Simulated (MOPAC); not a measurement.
# Geometry relaxation of Si$_{2}$H$_{3}$OF$_{3}$ (part 1 of 2)

The run: geometry relaxation of Si$_{2}$H$_{3}$OF$_{3}$. Method and program: MNDOD, closed shell (MOPAC 23.2.5).

The atoms were displaced at random from an optimised geometry.

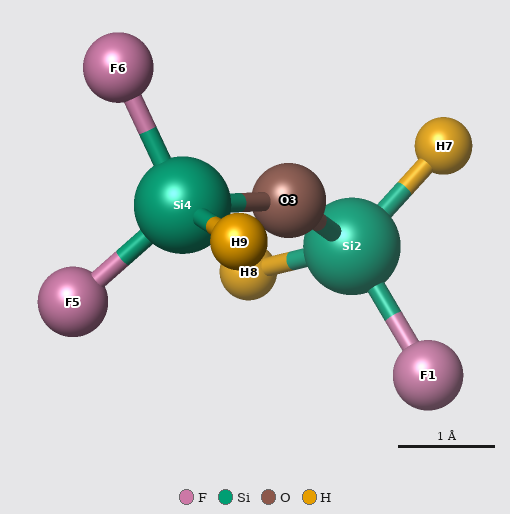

The starting structure (ball-and-stick view, seen at a tilt; atoms are numbered from 1 in the order of the input). Bond lengths as drawn: F–Si 1.57 to 1.59 Å, H–Si 1.47 to 1.49 Å and O–Si 1.61 to 1.63 Å.

**Input (calc.mop)**
```
EF GNORM=0.05 SINGLET MULLIK DISP CYCLES=300 PRECISE MNDOD AUX(PRECISION=6) T=10M THREADS=1
MNDOD optimise

F     -0.304127    -2.393340     0.801091
Si     0.758871    -1.401547     0.185401
O      0.214754     0.127061     0.322698
Si    -0.692939     1.385599    -0.113839
F     -1.496002     1.062549    -1.421422
F      0.279490     2.592527    -0.460564
H      2.009175    -1.500753     0.971684
H      0.928404    -1.744992    -1.258373
H     -1.635022     1.773801     0.947368
```

Hardware: 1 thread of Arm Neoverse N1, 16 GiB of memory available, shared host.

Run as:
```bash
mopac calc.mop
```

**Output**
```
MOPAC v23.2.5
MNDOD CALCULATION RESULTS

 *  MNDOD      - The MNDOD Hamiltonian to be used
 *  SINGLET    - SPIN STATE DEFINED AS A SINGLET
 *  PRECISE    - TIGHTER CRITERIA TO BE USED
 *  EF         - USE EF ROUTINE FOR MINIMUM SEARCH
 *  THREADS=1  - MULTI-THREADING NOT USED
 *  CYCLES=    - DO A MAXIMUM OF 300 STEPS
 *  GNORM      - EXIT WHEN GRADIENT NORM DROPS BELOW 0.050
 *  AUX        - OUTPUT AUXILIARY INFORMATION
 *  DISP       - PRINT DISPERSION AND HYDROGEN BOND ENERGIES
 *  MULLIK     - THE MULLIKEN ANALYSIS TO BE PERFORMED
EF GNORM=0.05 SINGLET MULLIK DISP CYCLES=300 PRECISE MNDOD AUX(PRECISION=6) T=10M THREADS=1
 MNDOD optimise

   ATOM   CHEMICAL          X               Y               Z
  NUMBER   SYMBOL      (ANGSTROMS)     (ANGSTROMS)     (ANGSTROMS)

     1       F         -0.30412700  *  -2.39334000  *   0.80109100  *
     2      Si          0.75887100  *  -1.40154700  *   0.18540100  *
     3       O          0.21475400  *   0.12706100  *   0.32269800  *
     4      Si         -0.69293900  *   1.38559900  *  -0.11383900  *
     5       F         -1.49600200  *   1.06254900  *  -1.42142200  *
     6       F          0.27949000  *   2.59252700  *  -0.46056400  *
     7       H          2.00917500  *  -1.50075300  *   0.97168400  *
     8       H          0.92840400  *  -1.74499200  *  -1.25837300  *
     9       H         -1.63502200  *   1.77380100  *   0.94736800  *

          CARTESIAN COORDINATES

    NO.       ATOM           X           Y           Z

     1         F         -0.3041     -2.3933      0.8011
     2        Si          0.7589     -1.4015      0.1854
     3         O          0.2148      0.1271      0.3227
     4        Si         -0.6929      1.3856     -0.1138
     5         F         -1.4960      1.0625     -1.4214
     6         F          0.2795      2.5925     -0.4606
     7         H          2.0092     -1.5008      0.9717
     8         H          0.9284     -1.7450     -1.2584
     9         H         -1.6350      1.7738      0.9474

           Empirical Formula: H3 O F3 Si2  =     9 atoms

      MOLECULAR POINT GROUP   :   C1

 SINGLET STATE CALCULATION

      RHF CALCULATION, NO. OF DOUBLY OCCUPIED LEVELS = 19

          Geometry optimization using EF

          DIAGONAL MATRIX USED AS START HESSIAN
```

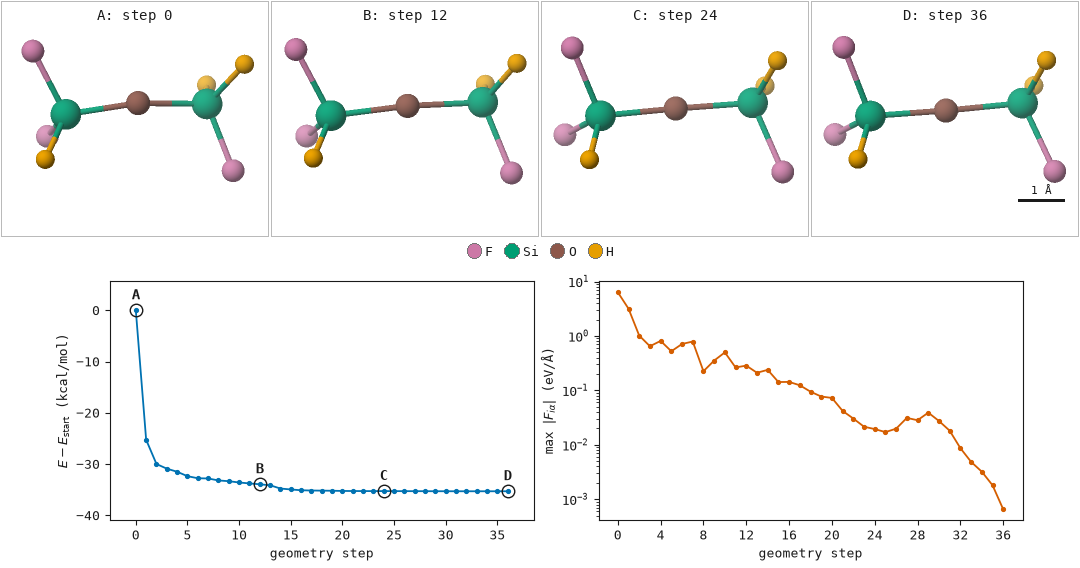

Frames of the relaxation (ball-and-stick view, seen at a tilt) above the curves, on which the letters mark them (steps are counted from 0).

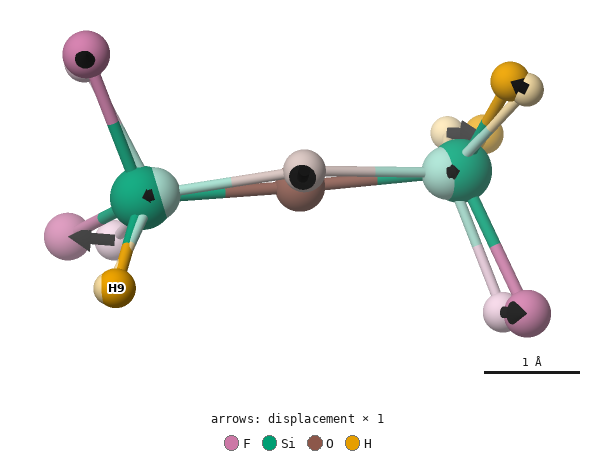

Start (faint) and end (solid) with the displacements as black arrows, at true length (ball-and-stick view, seen at a tilt). The two geometries are laid on each other by the best rigid fit. The atom that moves furthest after the best rigid fit is F5 (0.50 Å). By element the largest moves are F 0.50 Å, O 0.42 Å, H 0.39 Å, Si 0.13 Å. Among the contacts that change: Si4–F5 1.568 → 1.682 Å, F1–Si2 1.579 → 1.686 Å, Si4–F6 1.588 → 1.682 Å, Si2–H8 1.494 → 1.409 Å. Among the angles that change: Si2–O3–Si4 153.9° → 177.9°, H7–Si2–H8 113.7° → 111.0°, O3–Si2–H7 107.5° → 109.8°. After 36 geometry steps the energy has fallen by 35.3 kcal/mol. The largest force component goes from 6.4 to 0.00065 eV/Å. (Atoms are counted from 1 in the order of the input.)

```
 CYCLE:     1 TIME:   0.016 TIME LEFT: 10.00M  GRAD.:   329.818 HEAT: -349.0015
 CYCLE:     2 TIME:   0.008 TIME LEFT: 10.00M  GRAD.:   121.663 HEAT: -374.2521
 CYCLE:     3 TIME:   0.016 TIME LEFT: 10.00M  GRAD.:    47.878 HEAT: -378.9813
 CYCLE:     4 TIME:   0.016 TIME LEFT: 10.00M  GRAD.:    33.529 HEAT: -379.8898
 CYCLE:     5 TIME:   0.008 TIME LEFT: 10.00M  GRAD.:    37.117 HEAT: -380.4927
 CYCLE:     6 TIME:   0.016 TIME LEFT: 10.00M  GRAD.:    20.551 HEAT: -381.3553
 CYCLE:     7 TIME:   0.008 TIME LEFT: 10.00M  GRAD.:    24.430 HEAT: -381.7591
 CYCLE:     8 TIME:   0.008 TIME LEFT: 10.00M  GRAD.:    29.096 HEAT: -381.8036
 CYCLE:     9 TIME:   0.008 TIME LEFT: 10.00M  GRAD.:    10.852 HEAT: -382.1887
 CYCLE:    10 TIME:   0.008 TIME LEFT: 10.00M  GRAD.:    16.184 HEAT: -382.3353
 CYCLE:    11 TIME:   0.008 TIME LEFT: 10.00M  GRAD.:    17.130 HEAT: -382.5881
 CYCLE:    12 TIME:   0.008 TIME LEFT: 10.00M  GRAD.:    13.568 HEAT: -382.7660
 CYCLE:    13 TIME:   0.008 TIME LEFT: 10.00M  GRAD.:    12.455 HEAT: -382.9416
 CYCLE:    14 TIME:   0.008 TIME LEFT: 10.00M  GRAD.:    10.761 HEAT: -383.1260
 CYCLE:    15 TIME:   0.008 TIME LEFT: 10.00M  GRAD.:    11.647 HEAT: -383.7679
 CYCLE:    16 TIME:   0.008 TIME LEFT: 10.00M  GRAD.:     8.182 HEAT: -383.9463
 CYCLE:    17 TIME:   0.008 TIME LEFT: 10.00M  GRAD.:     6.221 HEAT: -384.1017
 CYCLE:    18 TIME:   0.008 TIME LEFT: 10.00M  GRAD.:     5.398 HEAT: -384.1513
 CYCLE:    19 TIME:   0.008 TIME LEFT: 10.00M  GRAD.:     3.892 HEAT: -384.1768
 CYCLE:    20 TIME:   0.008 TIME LEFT: 10.00M  GRAD.:     3.372 HEAT: -384.1987
 CYCLE:    21 TIME:   0.008 TIME LEFT: 10.00M  GRAD.:     3.209 HEAT: -384.2362
 CYCLE:    22 TIME:   0.008 TIME LEFT: 10.00M  GRAD.:     2.240 HEAT: -384.2530
 CYCLE:    23 TIME:   0.008 TIME LEFT: 10.00M  GRAD.:     1.453 HEAT: -384.2621
 CYCLE:    24 TIME:   0.008 TIME LEFT: 10.00M  GRAD.:     1.288 HEAT: -384.2665
 CYCLE:    25 TIME:   0.008 TIME LEFT: 10.00M  GRAD.:     1.097 HEAT: -384.2691
 CYCLE:    26 TIME:   0.008 TIME LEFT: 10.00M  GRAD.:     1.087 HEAT: -384.2728
 CYCLE:    27 TIME:   0.008 TIME LEFT: 10.00M  GRAD.:     1.142 HEAT: -384.2754
 CYCLE:    28 TIME:   0.008 TIME LEFT: 10.00M  GRAD.:     1.518 HEAT: -384.2805
 CYCLE:    29 TIME:   0.008 TIME LEFT: 10.00M  GRAD.:     1.233 HEAT: -384.2825
 CYCLE:    30 TIME:   0.008 TIME LEFT: 10.00M  GRAD.:     2.194 HEAT: -384.2916
 CYCLE:    31 TIME:   0.008 TIME LEFT: 10.00M  GRAD.:     1.534 HEAT: -384.2949
 CYCLE:    32 TIME:   0.008 TIME LEFT: 10.00M  GRAD.:     0.925 HEAT: -384.2985
 CYCLE:    33 TIME:   0.008 TIME LEFT: 10.00M  GRAD.:     0.451 HEAT: -384.2991
 CYCLE:    34 TIME:   0.008 TIME LEFT: 10.00M  GRAD.:     0.261 HEAT: -384.2994
 CYCLE:    35 TIME:   0.008 TIME LEFT:  9.99M  GRAD.:     0.165 HEAT: -384.2996
 CYCLE:    36 TIME:   0.008 TIME LEFT:  9.99M  GRAD.:     0.074 HEAT: -384.2997
 CYCLE:    37 TIME:   0.008 TIME LEFT:  9.99M  GRAD.:     0.037 HEAT: -384.2997

     GRADIENT =  0.03734 IS LESS THAN CUTOFF =  0.05000

 -------------------------------------------------------------------------------
 EF GNORM=0.05 SINGLET MULLIK DISP CYCLES=300 PRECISE MNDOD AUX(PRECISION=6) T=10M THREADS=1
 MNDOD optimise

     GEOMETRY OPTIMISED USING EIGENVECTOR FOLLOWING (EF).
     SCF FIELD WAS ACHIEVED

                              MNDOD CALCULATION

          FINAL HEAT OF FORMATION =       -384.29975 KCAL/MOL =   -1607.91015 KJ/MOL

          TOTAL ENERGY            =     -45779.43142 KCAL/MOL = ELECTRONIC ENERGY + CORE-CORE REPULSION
          ENERGY OF ATOMS         =      45395.13167 KCAL/MOL
                              SUM =       -384.29975 KCAL/MOL
          DISPERSION ENERGY       =          0.00000 KCAL/MOL
                              SUM =       -384.29975 KCAL/MOL = FINAL HEAT OF FORMATION

          TOTAL ENERGY            =      -1985.14511 EV
          ELECTRONIC ENERGY       =      -4972.07340 EV
          CORE-CORE REPULSION     =       2986.92829 EV
          COSMO AREA              =        147.84 SQUARE ANGSTROMS
          COSMO VOLUME            =        140.93 CUBIC ANGSTROMS

          GRADIENT NORM           =          0.03734          =       0.01245 PER ATOM
          IONIZATION POTENTIAL    =         13.808916 EV
          HOMO LUMO ENERGIES (EV) =        -13.809  0.103
          NO. OF FILLED LEVELS    =         19
          MOLECULAR WEIGHT        =        132.1893         POINT GROUP:  C1

          MOLECULAR DIMENSIONS (Angstroms)

            Atom       Atom       Distance
            F     6    F     1     5.43166
            F     5    H     7     4.35971
            H     8    H     9     3.86907

          SCF CALCULATIONS        =         40

          WALL-CLOCK TIME         =      0.344 SECONDS
          COMPUTATION TIME        =      0.278 SECONDS

   ATOM   CHEMICAL          X               Y               Z
  NUMBER   SYMBOL      (ANGSTROMS)     (ANGSTROMS)     (ANGSTROMS)

     1       F         -0.15040226  *  -2.56380902  *   1.07850558  *
     2      Si          0.85352262  *  -1.52129398  *   0.21373411  *
     3       O          0.01405789  *  -0.04339283  *   0.01259323  *
     4      Si         -0.77020784  *   1.44636372  *  -0.15650320  *
     5       F         -1.65075297  *   1.44219718  *  -1.58907093  *
     6       F          0.38413142  *   2.66017340  *  -0.30972164  *
     7       H          2.03655627  *  -1.30342269  *   0.94752372  *
     8       H          1.13701447  *  -2.08733742  *  -1.04468907  *
     9       H         -1.61301193  *   1.70742912  *   0.93756419  *

                             CARTESIAN COORDINATES

   1    F       -0.150402260    -2.563809020     1.078505584
   2   Si        0.853522618    -1.521293978     0.213734115
   3    O        0.014057890    -0.043392832     0.012593231
   4   Si       -0.770207839     1.446363719    -0.156503204
   5    F       -1.650752969     1.442197176    -1.589070929
   6    F        0.384131417     2.660173397    -0.309721641
   7    H        2.036556271    -1.303422687     0.947523720
   8    H        1.137014473    -2.087337422    -1.044689068
   9    H       -1.613011926     1.707429120     0.937564191

           Empirical Formula: H3 O F3 Si2  =     9 atoms

      MOLECULAR POINT GROUP   :   C1

                  EIGENVALUES
 -45.86927 -45.20596 -44.90028 -42.00749 -21.44884 -19.22695 -18.38531 -18.21028
 -18.01369 -17.49003 -17.24579 -17.04104 -16.96678 -16.06620 -15.93920 -15.68164
 -15.26691 -14.66433 -13.80892   0.10315   1.40497   2.01085   2.45516   2.60666
   3.00207   3.09755   3.93420  12.26550  12.38404  12.58659  12.73050  12.88183
  13.11903  13.83741  14.64660  15.24456  15.49328

              NET ATOMIC CHARGES AND DIPOLE CONTRIBUTIONS

  ATOM NO.   TYPE          CHARGE      No. of ELECS.   s-Pop       p-Pop       d-Pop
    1          F          -0.306489        7.3065     1.82857     5.47792
    2         Si           1.192395        2.8076     0.89761     1.43999     0.47000
    3          O          -0.635727        6.6357     1.70123     4.93450
    4         Si           1.123571        2.8764     0.82363     1.41763     0.63516
    5          F          -0.297217        7.2972     1.82824     5.46898
    6          F          -0.298275        7.2983     1.82831     5.46997
    7          H          -0.273726        1.2737     1.27373
    8          H          -0.272500        1.2725     1.27250
    9          H          -0.232032        1.2320     1.23203
 DIPOLE           X         Y         Z       TOTAL
 POINT-CHG.     0.348    -0.328     0.542     0.723
 HYBRID         0.048    -0.000    -0.018     0.051
 SUM            0.396    -0.328     0.524     0.734

          ATOMIC ORBITAL ELECTRON POPULATIONS

     Atom    s        px        py        pz      x^2-y^2     xz        z^2       yz        xy
    1  F   1.82857   1.81823   1.81715   1.84253
    2 Si   0.89761   0.48377   0.40843   0.54779   0.11428   0.08173   0.07217   0.10449   0.09734
    3  O   1.70123   1.68911   1.46198   1.78340
    4 Si   0.82363   0.47462   0.43180   0.51121   0.13182   0.13746   0.11099   0.12149   0.13340
    5  F   1.82824   1.83931   1.90122   1.72845
    6  F   1.82831   1.78977   1.78193   1.89827
    7  H   1.27373
    8  H   1.27250
    9  H   1.23203

           MULLIKEN POPULATION ANALYSIS

        MULLIKEN POPULATIONS AND CHARGES

      NO.  ATOM   POPULATION      CHARGE
        1    F     7.482350     -0.482350
        2   Si     2.082982      1.917018
        3    O     6.977708     -0.977708
        4   Si     2.184864      1.815136
        5    F     7.471446     -0.471446
        6    F     7.472167     -0.472167
        7    H     1.464222     -0.464222
        8    H     1.462594     -0.462594
        9    H     1.401667     -0.401667

          Chemical-Potential Equalization

          Energy                    =                  NaN   kcal/mol
          Pot(1)                    =                  NaN   eV
          Dipole correction(1)      =                  NaN   au

 *                    *
 * JOB ENDED NORMALLY *
 *                    *

 TOTAL JOB TIME:             0.34 SECONDS

 == MOPAC DONE ==
```

**Trajectory as extended XYZ (Å, eV, eV/Å), 24 of the 37 frames kept, from step=0 to step=36**
```
9
Properties=species:S:1:pos:R:3:forces:R:3 step=0 energy=-15.13414
F    -0.3041   -2.3933    0.8011   -3.8270  -3.7015   2.2406
Si    0.7589   -1.4015    0.1854    6.3517  -0.8712  -2.6179
O     0.2148    0.1271    0.3227    0.7330   0.0164   1.1203
Si   -0.6929    1.3856   -0.1138   -2.7822   1.8889   5.8452
F    -1.4960    1.0625   -1.4214   -3.5264  -1.3919  -5.4822
F     0.2795    2.5925   -0.4606    3.1220   4.0748  -0.9725
H     2.0092   -1.5008    0.9717   -0.8378  -0.0075  -0.8585
H     0.9284   -1.7450   -1.2584    0.0879   0.3011   1.3328
H    -1.6350    1.7738    0.9474    0.6787  -0.3089  -0.6078
9
Properties=species:S:1:pos:R:3:forces:R:3 step=2 energy=-16.43418
F    -0.3536   -2.4528    0.8419    0.4872  -0.0096  -0.2539
Si    0.8461   -1.4628    0.1505   -1.0152   0.1219   0.7770
O     0.2284    0.1231    0.3609   -0.4038   0.1903  -0.3598
Si   -0.7511    1.4474   -0.0695    0.8999  -0.3476   0.0739
F    -1.5372    1.0471   -1.4936   -0.4223   0.0301  -0.3436
F     0.3240    2.6703   -0.4770   -0.0895   0.3506   0.0861
H     1.9945   -1.5043    0.9389    0.4367  -0.3572  -0.1783
H     0.9319   -1.7406   -1.2220    0.3422  -0.2101   0.0023
H    -1.6312    1.7733    0.9497   -0.2350   0.2316   0.1965
9
Properties=species:S:1:pos:R:3:forces:R:3 step=3 energy=-16.47358
F    -0.3420   -2.4556    0.8319   -0.3508  -0.6470   0.2995
Si    0.8345   -1.4688    0.1724   -0.0992   0.6221  -0.4118
O     0.2249    0.1266    0.3469   -0.1147  -0.2246  -0.0969
Si   -0.7400    1.4437   -0.0684    0.1436   0.2227  -0.2883
F    -1.5461    1.0482   -1.4987   -0.1435   0.1686   0.1272
F     0.3230    2.6827   -0.4768   -0.2004   0.1737   0.1269
H     2.0017   -1.5142    0.9234    0.4478  -0.2996  -0.0149
H     0.9374   -1.7459   -1.2206    0.2782  -0.1279   0.3600
H    -1.6349    1.7796    0.9623    0.0391   0.1120  -0.1017
9
Properties=species:S:1:pos:R:3:forces:R:3 step=5 energy=-16.53713
F    -0.3295   -2.5051    0.8482    0.0579  -0.0584   0.0983
Si    0.8203   -1.4622    0.1886    0.2005  -0.5230  -0.0814
O     0.2160    0.1188    0.3116   -0.1604   0.1386   0.1411
Si   -0.7239    1.4596   -0.0876   -0.2280   0.0152  -0.1026
F    -1.5605    1.0583   -1.4913   -0.1545   0.1574  -0.1909
F     0.3180    2.7131   -0.4582    0.1143   0.3657  -0.0355
H     2.0304   -1.5531    0.8977    0.0344  -0.0815   0.0041
H     0.9605   -1.7680   -1.1805    0.1621  -0.1422   0.0084
H    -1.6315    1.7920    0.9207   -0.0264   0.1281   0.1586
```
